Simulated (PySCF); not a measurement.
## NMR shielding calculation of C7H5NO2

C7H5NO2, SMILES C=Nc1coc2ccoc12, computed with GIAO M06-2X/6-31G* NMR shielding, non-relativistic, gas phase (PySCF 2.14.0).

The run did not end well. The geometry comes from this level: GFN2-xTB.

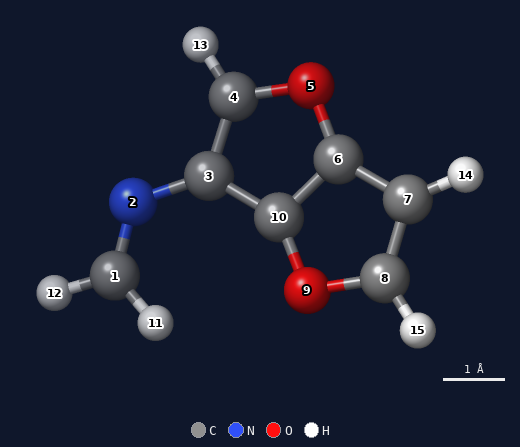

The structure as given in the input (ball-and-stick view, seen at a tilt; atoms are numbered from 1 in the order of the input). Bond lengths as drawn: C–C 1.37 to 1.43 Å, C–H 1.07 to 1.09 Å, C–N 1.26 to 1.37 Å and C–O 1.35 to 1.36 Å.

**What the run reported**

| quantity | value |
| --- | --- |
| outcome | not converged |
| total energy | −474.612101 hartree |
| HOMO | −7.17 eV |
| LUMO | 0.19 eV |
| dipole moment | 1.40 D |
| hardware | 1 CPU thread, shared host |
| wall time | 9.2 s |
| peak memory | 0.62 GiB |

**Diagnosis**

Some settings of this run were drawn to be unusual or wrong. The run did not converge. At least one of its steps failed, so the values that rest on that step are not results.

**The input**
```
{"job": {"kind": "nmr", "xc": "M06-2X", "basis": "6-31G*", "pop": false, "scf": {"diis": false, "max_cycle": 2}}, "charge": 0, "multiplicity": 1}
C      2.726825     0.653010    -0.413365
N      2.294264    -0.496458    -0.124239
C      0.950284    -0.714204     0.056714
C      0.402592    -1.938430     0.372046
O     -0.941572    -1.905775     0.498726
C     -1.297020    -0.627163     0.261347
C     -2.426405     0.219563     0.193341
C     -1.907177     1.442930    -0.118634
O     -0.557380     1.427879    -0.249319
C     -0.185460     0.156025    -0.015883
H      2.102049     1.540297    -0.538550
H      3.791528     0.770395    -0.546269
H      0.888969    -2.880699     0.525107
H     -3.455177    -0.026446     0.347892
H     -2.390734     2.387066    -0.270825
```

The first line tells a small driver script what to run in PySCF; the rest is the geometry in Å.

Launched with:
```bash
OMP_NUM_THREADS=1 python <driver script> task.json out
```

**The program's output**
```
final grid: 138728 points
cycle   1  E = -474.5992455836  dE =  2.908e+00  |g| = 5.197e-01  |ddm| = 4.402e+00
cycle   2  E = -474.6121012739  dE = -1.286e-02  |g| = 5.321e-01  |ddm| = 8.695e-01
SCF not converged, last energy = -474.6121012739
```

Hardware used: one thread of Arm Neoverse N1. The machine was shared with other jobs.
